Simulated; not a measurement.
# Calculations on CH8GaN

**1. Relaxation**

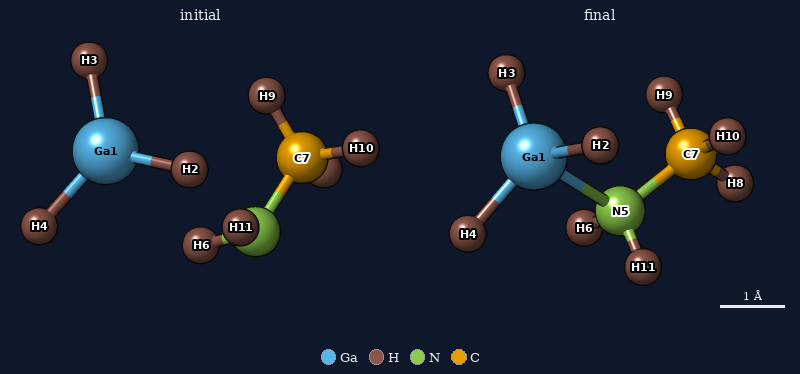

The structure of CH$_{8}$GaN before (left) and after (right) a relaxation, at one scale.

The picture is a ball-and-stick view, seen at a tilt.

The run was meant to prepare an end point of a later path (reaction) calculation, from a guessed geometry; whether the relaxed structure still is that end point isn't judged here.

All numbers below come from RKS PBE-D4/def2-SVP.

Input file:
```yaml
crystal:
  periodic: [false, false, false]
  atoms:
    - { symbol: Ga, position_ang: [0.048492, 0.306149, -0.092252] }
    - { symbol: H, position_ang: [-0.387076, 0.435686, 1.415185] }
    - { symbol: H, position_ang: [1.569238, 0.367588, -0.497377] }
    - { symbol: H, position_ang: [-1.082816, 0.102684, -1.176302] }
    - { symbol: "N", position_ang: [-0.329284, -2.39088, 1.432246] }
    - { symbol: H, position_ang: [-0.421243, -2.614888, 0.43302] }
    - { symbol: C, position_ang: [0.992243, -2.655698, 1.984461] }
    - { symbol: H, position_ang: [1.218064, -3.738506, 1.908967] }
    - { symbol: H, position_ang: [1.841007, -2.099553, 1.515011] }
    - { symbol: H, position_ang: [0.997831, -2.408028, 3.068012] }
    - { symbol: H, position_ang: [-0.648857, -1.407154, 1.59153] }
basis:
  gaussian: { orbitals: def2-SVP }
hamiltonian:
  xc: pbe
  dispersion: d4
relax:
  f_tol: 0.03
  max_steps: 50
```

Run as
```bash
dft run input.yaml --threads 2 --pin off --max-ram 3072MiB --backend cpu --events-out ev --progress --plain --runs-dir out
```

Describe what moved and what it gained.

Answer. The energy falls by 25.9 kcal/mol in 12 geometry steps. Largest force component: 0.74 eV/Å at the start, 0.025 eV/Å at the end. The largest move after the best rigid fit is that of H11, 0.84 Å. Largest moves by element: H 0.84 Å, N 0.64 Å, Ga 0.47 Å, C 0.24 Å. Among the contacts that change: Ga1–N5 3.121 → 2.159 Å, Ga1–H2 1.574 → 1.594 Å, N5–C7 1.457 → 1.474 Å, N5–H11 1.047 → 1.029 Å. New bonds form, among them: Ga1–N5 (3.12 → 2.16 Å). Among the angles between lasting bonds that change: N5–C7–H9 116.0° → 108.9°, N5–C7–H8 109.7° → 113.1°, H6–N5–C7 114.2° → 110.9°.

**2. Relaxation**

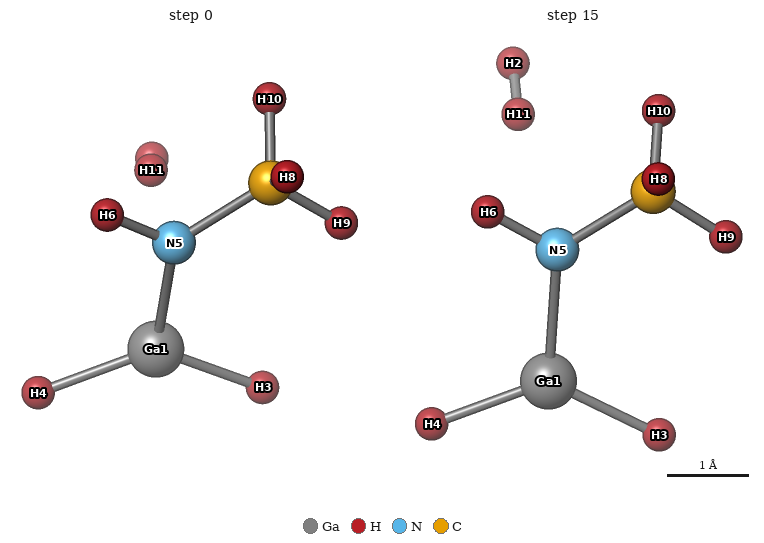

The structure of CH₈GaN before (left) and after (right) a relaxation, at one scale.

Style: ball-and-stick. Shown from a free direction.

The run was meant to prepare an end point of a later path (reaction) calculation, from a guessed geometry; whether the relaxed structure still is that end point isn't judged here.

Computed with an electronic-structure code, RKS PBE-D4/def2-SVP.

Input
```yaml
crystal:
  periodic: [false, false, false]
  atoms:
    - { symbol: Ga, position_ang: [0.140587, -0.537706, -0.283297] }
    - { symbol: H, position_ang: [-0.431399, 0.407644, 2.266557] }
    - { symbol: H, position_ang: [1.556974, 0.144451, -0.296532] }
    - { symbol: H, position_ang: [-1.154546, -0.172183, -1.093393] }
    - { symbol: "N", position_ang: [0.024861, -2.119803, 0.752123] }
    - { symbol: H, position_ang: [-0.873163, -2.607871, 0.793753] }
    - { symbol: C, position_ang: [1.016823, -2.63398, 1.670928] }
    - { symbol: H, position_ang: [1.176509, -3.731466, 1.562204] }
    - { symbol: H, position_ang: [1.997214, -2.148739, 1.486092] }
    - { symbol: H, position_ang: [0.765369, -2.445913, 2.747217] }
    - { symbol: H, position_ang: [-0.42163, -0.257036, 1.976847] }
basis:
  gaussian: { orbitals: def2-SVP }
hamiltonian:
  xc: pbe
  dispersion: d4
relax:
  f_tol: 0.03
  max_steps: 50
```

Run as
```bash
dft run input.yaml --threads 2 --pin off --max-ram 3072MiB --backend cpu --events-out ev --progress --plain --runs-dir out
```

> Summarise the run.

The atom that moves furthest after the best rigid fit is H2 (1.22 Å). By element the largest moves are H 1.22 Å, Ga 0.50 Å, N 0.25 Å, C 0.17 Å. Among the contacts that change: Ga1–H11 2.346 → 3.520 Å, Ga1–N5 1.894 → 1.836 Å, H2–H11 0.725 → 0.772 Å, C7–H10 1.121 → 1.115 Å. Over 15 geometry steps the energy falls by 20.1 kJ/mol. Largest force component: 1.9 eV/Å at the start, 0.022 eV/Å at the end. The run took 13 s on 2 threads of AMD EPYC 9R45 96-Core Processor (Zen 5), with other jobs on the host, peak memory 0.16 GiB.

Limits of the set-up: the start holds two separate molecules, 2.3 Å apart at their closest, whose relative position is a soft coordinate.

**3. Path**

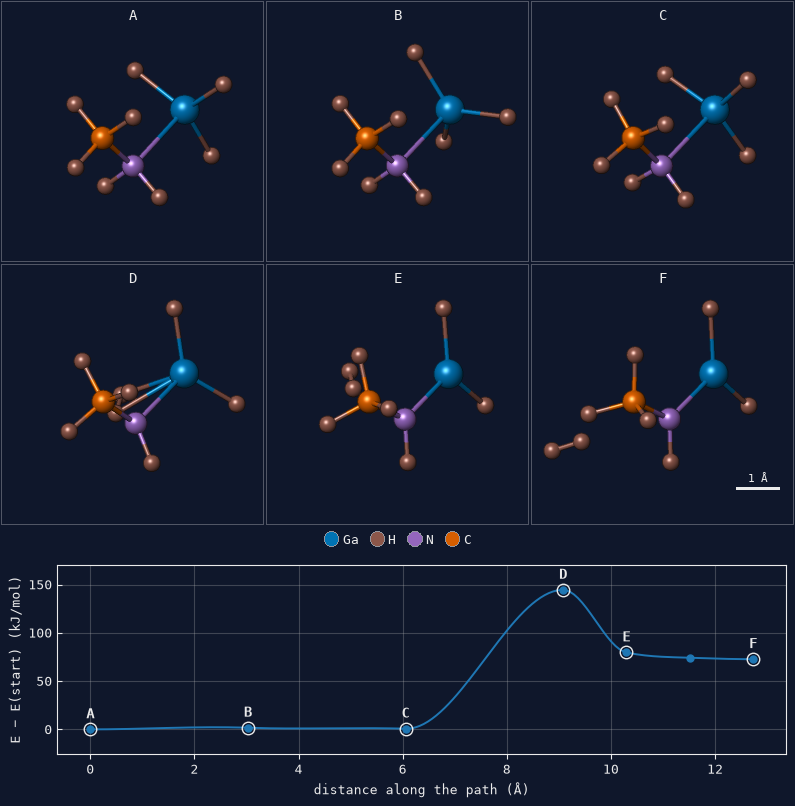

A nudged-elastic-band calculation for CH8GaN. Images are numbered from 0 (start) to 6 (end). Frames A to F are images 0, 1, 2, 3, 4, 6. The picture is a ball-and-stick view, seen from a free direction.

These are results of RKS PBE-D4/def2-SVP, not measurements. Run with 5 movable images; climbing image; force threshold 0.05 eV/Å; iteration limit 60; starting path through a guess of the saddle point.

What happens along the path, and what is the barrier?

Answer. The highest point, image 3, lies 144.5 kJ/mol above the start and 71.8 kJ/mol above the end; the end is at +72.7 kJ/mol relative to the start. The path has more than one stage, and so few images may leave a stage unresolved. Breaking: Ga–H (1.59 → 4.27 Å), H–N (1.03 → 2.61 Å). Forming: H–H (3.02 → 0.77 Å). The band converged in 37 iterations. The largest component of the band force went from 3.3 to 0.033 eV/Å. The climbing image converged on the top of the path. Its vibrational analysis gives one imaginary mode (961i cm⁻¹), as a transition state must have.

The run took 2.2 min on 2 threads of AMD EPYC 9R45 96-Core Processor (Zen 5) (shared host), peak memory 0.16 GiB.
